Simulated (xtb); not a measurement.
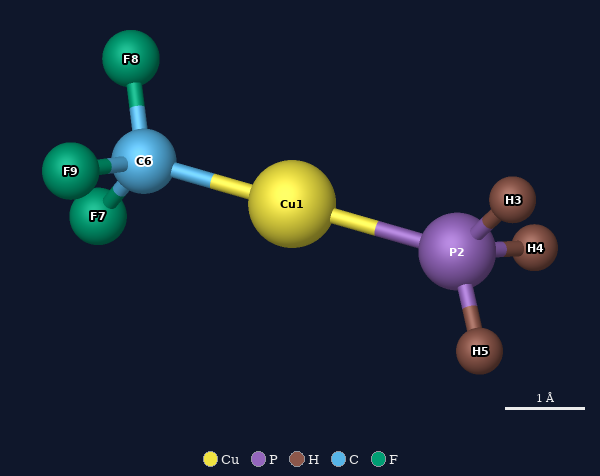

**Figure 1.** The structure as given in the input (ball-and-stick view, seen at a tilt; atoms are numbered from 1 in the order of the input). Sticks mark near contacts. Bond lengths as drawn: Cu–P 2.26 Å, C–Cu 2.03 Å, C–F 1.38 to 1.39 Å and H–P 1.38 Å.

Run report: CH3CuF3P (charge +1), energy and gradient calculation

The run: energy and gradient calculation of CH3CuF3P (Cu(PH3)(CF3)), charge +1, multiplicity 2. Method and program: GFN1-xTB (xtb 6.7.1).

The geometry is that of the parent species in another charge or spin state. The geometry comes from this level: GFN2-xTB.

### The input (coord)
```
$coord
      0.006557349652      0.023130247765     -0.254243752807  cu
     -0.007653390805     -0.016780767987      4.012757836598  p
      2.007852904676      0.936850623544      5.365026954119  h
     -0.174875255573     -2.275872760932      5.305897423679  h
     -1.865858883672      1.219515857266      5.362759282769  h
      0.009146274443      0.028081330212     -4.095168792893  c
     -2.074220086173     -1.074914014210     -5.232538255521  f
      2.004621473003     -1.223200823209     -5.232613844566  f
      0.094448511709      2.383190307549     -5.231895748639  f
$end
```

### File input.inp
```
$chrg 1
$spin 1
$end
```

Machine: 1 thread of Intel Xeon (Granite Rapids), 16 GiB of memory available, shared host.

Launched with:
```bash
xtb --grad -I input.inp --gfn 1 --json -- coord > run.log
```

### Output
```
* xtb version 6.7.1
   ID    Z sym.   atoms
    1   29 cu     1
    2   15 p      2
    3    1 h      3-5
    4    6 c      6
    5    9 f      7-9

           -------------------------------------------------
          |                Calculation Setup                |
           -------------------------------------------------

          program call               : xtb --grad -I input.inp --gfn 1 --json -- coord
          coordinate file            : coord
          omp threads                :                     1

           -------------------------------------------------
          |                 G F N 1 - x T B                 |
           -------------------------------------------------

      * Hamiltonian:
        H0-scaling (s, p, d)           1.850000    2.250000    2.000000
        zeta-weighting                 0.000000
      * Dispersion:
        s8                             2.400000
        a1                             0.630000
        a2                             5.000000
        s9                             0.000000
      * Repulsion:
        kExp                           1.500000
        rExp                           1.000000
      * Coulomb:
        alpha                          2.000000
        third order                    atomic
        anisotropic                    false
      * Halogen bond correction:
        rad-scale                      1.300000
        damping                        0.440000

          ...................................................
          :                      SETUP                      :
          :.................................................:
          :  # basis functions                  42          :
          :  # atomic orbitals                  40          :
          :  # shells                           20          :
          :  # electrons                        43          :
          :  # halogen bonds                     0          :
          :  max. iterations                   250          :
          :  Hamiltonian                  GFN1-xTB          :
          :  restarted?                      false          :
          :  GBSA solvation                  false          :
          :  PC potential                    false          :
          :  electronic temp.          300.0000000     K    :
          :  accuracy                    1.0000000          :
          :  -> integral cutoff          0.2500000E+02      :
          :  -> integral neglect         0.1000000E-07      :
          :  -> SCF convergence          0.1000000E-05 Eh   :
          :  -> wf. convergence          0.2000000E-04 e    :
          :  Broyden damping             0.4000000          :
          :  net charge                          1          :
          :  unpaired electrons                  1          :
          ...................................................

 iter      E             dE          RMSdq      gap      omega  full diag
   1    -25.7356565 -0.257357E+02  0.701E+00    4.21       0.0  T
   2    -25.8233143 -0.876578E-01  0.425E+00    4.26       1.0  T
   3    -25.8156652  0.764909E-02  0.214E+00    4.29       1.0  T
   4    -25.8200446 -0.437941E-02  0.884E-01    4.54       1.0  T
   5    -25.8285904 -0.854581E-02  0.103E-01    4.36       1.0  T
   6    -25.8286818 -0.913076E-04  0.199E-02    4.39       1.7  T
   7    -25.8286833 -0.152880E-05  0.515E-03    4.38       6.5  T
   8    -25.8286833 -0.506654E-07  0.257E-03    4.38      13.0  T
   9    -25.8286834 -0.310377E-07  0.108E-03    4.38      30.9  T
  10    -25.8286834 -0.108287E-07  0.288E-05    4.38    1158.3  T
  11    -25.8286834 -0.720135E-11  0.537E-06    4.38    6207.1  T

   *** convergence criteria satisfied after 11 iterations ***

         #    Occupation            Energy/Eh            Energy/eV
      -------------------------------------------------------------
         1        2.0000           -1.0537316             -28.6735
       ...           ...                  ...                  ...
        16        2.0000           -0.7086743             -19.2840
        17        2.0000           -0.6596432             -17.9498
        18        2.0000           -0.6508569             -17.7107
        19        2.0000           -0.6508534             -17.7106
        20        2.0000           -0.6506586             -17.7053
        21        2.0000           -0.6506581             -17.7053
        22        1.0000           -0.6285635             -17.1041 (HOMO)
        23                         -0.4675663             -12.7231 (LUMO)
        24                         -0.4673574             -12.7174
        25                         -0.3729265             -10.1478
        26                         -0.3641855              -9.9100
        27                         -0.3633776              -9.8880
       ...                                ...                  ...
        40                          1.1258843              30.6369
      -------------------------------------------------------------
                  HL-Gap            0.1609972 Eh            4.3810 eV
             Fermi-level           -0.5935320 Eh          -16.1508 eV

 SCC (total)                   0 d,  0 h,  0 min,  0.007 sec
 SCC setup                      ...        0 min,  0.000 sec (  0.715%)
 Dispersion                     ...        0 min,  0.000 sec (  0.300%)
 classical contributions        ...        0 min,  0.000 sec (  0.144%)
 integral evaluation            ...        0 min,  0.002 sec ( 24.664%)
 iterations                     ...        0 min,  0.002 sec ( 30.297%)
 molecular gradient             ...        0 min,  0.003 sec ( 42.450%)
 printout                       ...        0 min,  0.000 sec (  1.352%)

         :::::::::::::::::::::::::::::::::::::::::::::::::::::
         ::                     SUMMARY                     ::
         :::::::::::::::::::::::::::::::::::::::::::::::::::::
         :: total energy             -25.775199128346 Eh    ::
         :: gradient norm              0.094295280745 Eh/a0 ::
         :: HOMO-LUMO gap              4.380956988041 eV    ::
         ::.................................................::
         :: SCC energy               -25.828683374475 Eh    ::
         :: -> electrostatic           0.175726772036 Eh    ::
         :: repulsion energy           0.056013730627 Eh    ::
         :: dispersion energy         -0.002529484498 Eh    ::
         :: halogen bond corr.         0.000000000000 Eh    ::
         :: add. restraining           0.000000000000 Eh    ::
         :: total charge               1.000000000000 e     ::
         :::::::::::::::::::::::::::::::::::::::::::::::::::::

           -------------------------------------------------
          |                Property Printout                |
           -------------------------------------------------

    * Orbital Energies and Occupations

         #    Occupation            Energy/Eh            Energy/eV
      -------------------------------------------------------------
         1        2.0000           -1.0537316             -28.6735
       ...           ...                  ...                  ...
        10        2.0000           -0.7451166             -20.2757
        11        2.0000           -0.7301827             -19.8693
        12        2.0000           -0.7301567             -19.8686
        13        2.0000           -0.7207599             -19.6129
        14        2.0000           -0.7092856             -19.3006
        15        2.0000           -0.7087216             -19.2853
        16        2.0000           -0.7086743             -19.2840
        17        2.0000           -0.6596432             -17.9498
        18        2.0000           -0.6508569             -17.7107
        19        2.0000           -0.6508534             -17.7106
        20        2.0000           -0.6506586             -17.7053
        21        2.0000           -0.6506581             -17.7053
        22        1.0000           -0.6285635             -17.1041 (HOMO)
        23                         -0.4675663             -12.7231 (LUMO)
        24                         -0.4673574             -12.7174
        25                         -0.3729265             -10.1478
        26                         -0.3641855              -9.9100
        27                         -0.3633776              -9.8880
        28                         -0.3063328              -8.3357
        29                         -0.2961384              -8.0583
        30                         -0.2960576              -8.0561
        31                         -0.2564963              -6.9796
        32                         -0.2560226              -6.9667
        33                         -0.2089371              -5.6855
       ...                                ...                  ...
        40                          1.1258843              30.6369
      -------------------------------------------------------------
                  HL-Gap            0.1609972 Eh            4.3810 eV
             Fermi-level           -0.5935320 Eh          -16.1508 eV

  Mulliken/CM5 charges         n(s)   n(p)   n(d)
     1cu    0.62414  0.76060   0.487  0.420  9.469
     2p    -0.02261 -0.37089   1.724  3.217  0.081
     3h     0.15039  0.23795   0.850  0.000  0.000
     4h     0.14981  0.23730   0.850  0.000  0.000
     5h     0.15055  0.23803   0.849  0.000  0.000
     6c     0.51913  0.53139   1.136  2.345  0.000
     7f    -0.19070 -0.21167   1.834  5.357  0.000
     8f    -0.19032 -0.21133   1.833  5.357  0.000
     9f    -0.19039 -0.21137   1.833  5.357  0.000

Wiberg/Mayer (AO) data.
largest (>0.10) Wiberg bond orders for each atom

 ---------------------------------------------------------------------------
     #   Z sym  total        # sym  WBO       # sym  WBO       # sym  WBO
 ---------------------------------------------------------------------------
     1  29 cu   1.886 --     6 c    0.743     2 p    0.682     7 f    0.111
                             8 f    0.111     9 f    0.111
     2  15 p    3.435 --     4 h    0.914     3 h    0.913     5 h    0.913
                             1 cu   0.682
     3   1 h    0.973 --     2 p    0.913
     4   1 h    0.973 --     2 p    0.914
     5   1 h    0.973 --     2 p    0.913
     6   6 c    3.592 --     8 f    0.945     9 f    0.945     7 f    0.944
                             1 cu   0.743
     7   9 f    1.155 --     6 c    0.944     1 cu   0.111
     8   9 f    1.155 --     6 c    0.945     1 cu   0.111
     9   9 f    1.155 --     6 c    0.945     1 cu   0.111
 ---------------------------------------------------------------------------

Topologies differ in total number of bonds
Writing topology from bond orders to xtbtopo.mol

 dipole moment from electron density (au)
     X       Y       Z
   0.0024  -0.0007   2.9725  total (Debye):    7.555

           -------------------------------------------------
          | TOTAL ENERGY              -25.775199128346 Eh   |
          | GRADIENT NORM               0.094295280745 Eh/α |
          | HOMO-LUMO GAP               4.380956988041 eV   |
           -------------------------------------------------

------------------------------------------------------------------------
------------------------------------------------------------------------
 total:
 *  cpu-time:     0 d,  0 h,  0 min,  0.011 sec
 * ratio c/w:     1.000 speedup
 SCF:
 *  cpu-time:     0 d,  0 h,  0 min,  0.007 sec
 * ratio c/w:     1.000 speedup
```

### Standard error
```
normal termination of xtb
```

### Key numbers

| quantity | value |
| --- | --- |
| outcome | converged |
| electrons treated | 43 |
| total energy | −25.775199 hartree |
| dispersion energy | −0.002529 hartree |
| basis functions | 42 |
| largest force | 3.561 eV/Å |
| peak memory | 0.067 GiB |
